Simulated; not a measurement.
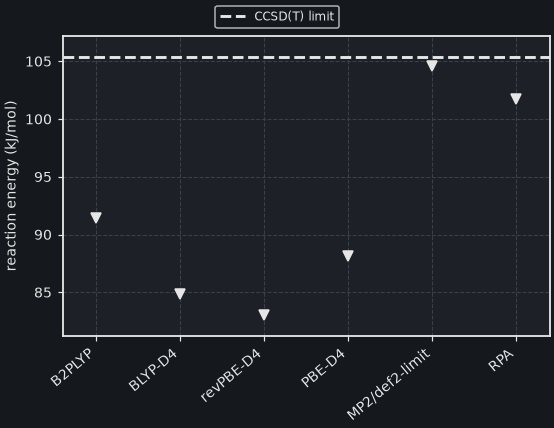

Electronic reaction energy of CH₆FInO₄Si ([CH3][In]([F])[O][Si](O)(O)O) + NH₃ (N) → SiNH₅O₃ (N[Si](O)(O)O) + CH₄FInO ([CH3][In]([OH])[F]) (SMILES in brackets) at several levels (functionals in def2-TZVPP unless a basis is named), isolated molecules at PBE0-D4 triple-zeta geometries, minima by their frequencies, no zero-point or thermal terms. The line is frozen-core CCSD(T) at the basis limit (MP2 extrapolated from triple and quadruple zeta, plus CCSD(T) less MP2 in a smaller set). B2PLYP and RPA hold a correlation term that converges slowly with the basis, so part of the distance to the limit is basis error. No dispersion term is added to B2PLYP. Core potentials past Kr.

**What do zero-point energy and temperature add?**

Zero-point change −1.8 kJ/mol; at 298.15 K and 1 bar the CCSD(T) limit plus thermal terms gives an enthalpy of reaction of 101.9 and a free energy of 89.5 kJ/mol (harmonic PBE0-D4 modes, ideal gas).

**Give the values.**

| level | kJ/mol | less CCSD(T) limit |
| --- | --- | --- |
| B2PLYP | 91.5 | −13.9 |
| BLYP-D4 | 84.8 | −20.6 |
| revPBE-D4 | 83.0 | −22.4 |
| PBE-D4 | 88.1 | −17.3 |
| MP2/def2-limit | 104.6 | −0.8 |
| RPA | 101.7 | −3.7 |
| CCSD(T) limit | 105.4 | 0.0 |

Known limits of this run: outer-core shells are correlated without core-valence functions, which makes the correlated values less sure; spin-orbit coupling is left out, and with In it can shift these values; one conformer of each flexible molecule.
